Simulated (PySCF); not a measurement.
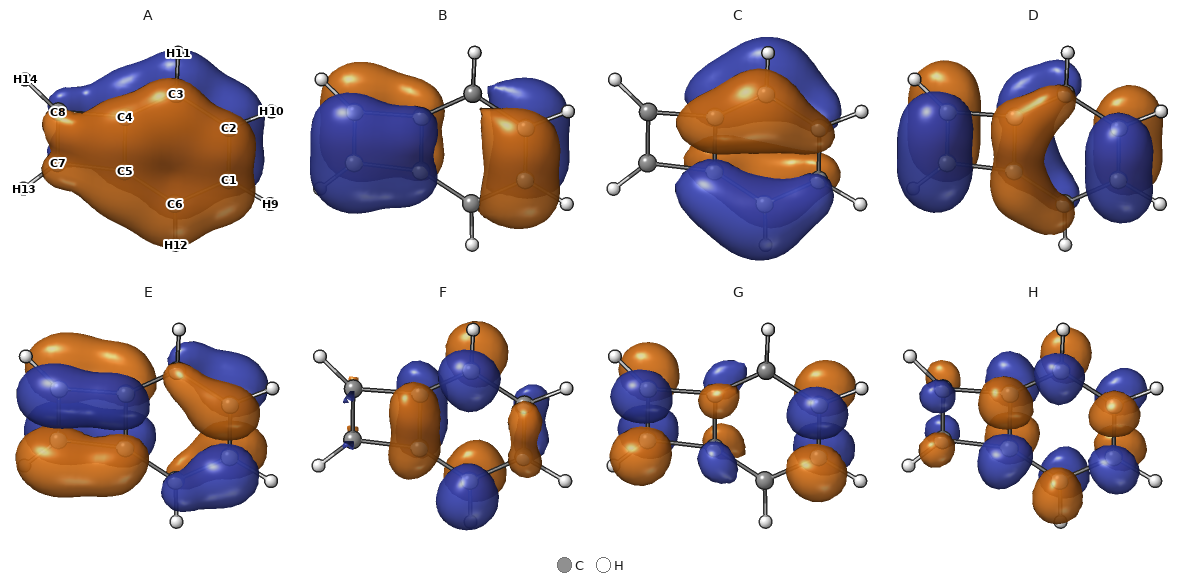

Figure 1: C8H6, SMILES `c1ccc2c(c1)C=C2`. Natural orbitals of the π active space, CASSCF(8,8), singlet state, in order of falling occupation.

PySCF calculation, def2-SVP basis, gas phase; geometry: GFN2-xTB. No frequency check shows the geometry to be a minimum.

Input script:

```python
import numpy as np
from pyscf import gto, scf, dft, mcscf, mrpt
from pyscf.mcscf import avas

def solve(mol, dm0=None, hcore=None):
    mf = scf.ROHF(mol) if mol.spin else scf.RHF(mol)
    mf = mf.density_fit(auxbasis='def2-universal-jkfit')
    mf.conv_tol, mf.max_cycle = 1e-8, 80
    if hcore is not None:
        mf.get_hcore = lambda *args: hcore
    mf.kernel(dm0)
    if not mf.converged:
        mf = mf.newton().run(mf.mo_coeff, mf.mo_occ, max_cycle=30)
    assert mf.converged, 'SCF not converged'
    return mf

mol = gto.M(atom='''
C      1.82202    -0.68353     0.00000
C      1.82202     0.68353     0.00000
C      0.61749     1.44135     0.00000
C     -0.51882     0.71221     0.00000
C     -0.51882    -0.71221     0.00000
C      0.61749    -1.44135     0.00000
C     -2.02563    -0.67092     0.00000
C     -2.02563     0.67092     0.00000
H      2.76223    -1.21560     0.00000
H      2.76223     1.21560     0.00000
H      0.64929     2.52054     0.00000
H      0.64929    -2.52054     0.00000
H     -2.78191    -1.43221     0.00000
H     -2.78191     1.43221     0.00000
''', basis='def2-svp', charge=0, spin=0, verbose=4)
mf = solve(mol)
ncas, nel, orbs = avas.avas(mf, ['C 2pz'], threshold=0.5, openshell_option=3)
print('active space', nel, ncas)
assert 2 <= ncas <= 10, 'active space too large or empty'
mc = mcscf.CASSCF(mf, ncas, nel)
mc.natorb, mc.max_cycle_macro = True, 60
mc.fix_spin_(ss=mol.spin / 2 * (mol.spin / 2 + 1))
mc.kernel(orbs)
occ = mc.mo_occ[mc.ncore:mc.ncore + ncas]
print('natural occupations', occ.round(4))
e2 = mrpt.NEVPT(mc).kernel()
out = dict(c=mc.mo_coeff[:, mc.ncore:mc.ncore + ncas], occ=occ, e=mc.e_tot, e2=e2, ehf=mf.e_tot, ok=mc.converged, nel=nel, w0=abs(mc.ci).max() ** 2, dm=mc.make_rdm1())
# the other spin state at the same geometry
other = mol.copy().set(spin=2).build()
mo = scf.ROHF(other).density_fit(auxbasis='def2-universal-jkfit').run()
na = (nel + other.spin) // 2
m2 = mcscf.CASSCF(mo, ncas, (na, nel - na))
m2.natorb = True
m2.fix_spin_(ss=other.spin / 2 * (other.spin / 2 + 1))
m2.kernel(mc.mo_coeff)
e2o = mrpt.NEVPT(m2).kernel()
print('other state above this one / eV: CASSCF', (m2.e_tot - mc.e_tot) * 27.211386, 'NEVPT2', (m2.e_tot + e2o - mc.e_tot - e2) * 27.211386)
np.savez('result.npz', eo=m2.e_tot, e2o=e2o, oko=m2.converged, occo=m2.mo_occ[mc.ncore:mc.ncore + ncas], co=m2.mo_coeff[:, mc.ncore:mc.ncore + ncas], **out)
```

Run with:

```sh
OMP_NUM_THREADS=1 python input.py
```

The run took 2.1 min on 1 thread of Arm Neoverse V1 (shared host), peak memory 0.44 GiB.

What are the natural occupation numbers?

Answer. A 1.96, B 1.92, C 1.91, D 1.86, E 0.14, F 0.09, G 0.08, H 0.04.

How multiconfigurational is the state?

Answer. The leading determinant weighs 0.83; the effective number of unpaired electrons, Σ n²(2−n)², is 0.25; the most occupied of the weakly occupied orbitals holds 0.14 e, as in an ordinary closed-shell π system. The active space lowers the energy by 2.87 eV against Hartree–Fock.

Where does the lowest triplet lie relative to the singlet, at this geometry and within this active space?

Answer. 2.17 eV above it by strongly contracted NEVPT2 (+2.36 eV by CASSCF); a small basis tends to put such gaps a few tenths of an eV too high. This is a vertical energy for π states alone; a state that uses lone pairs or σ orbitals may lie lower.
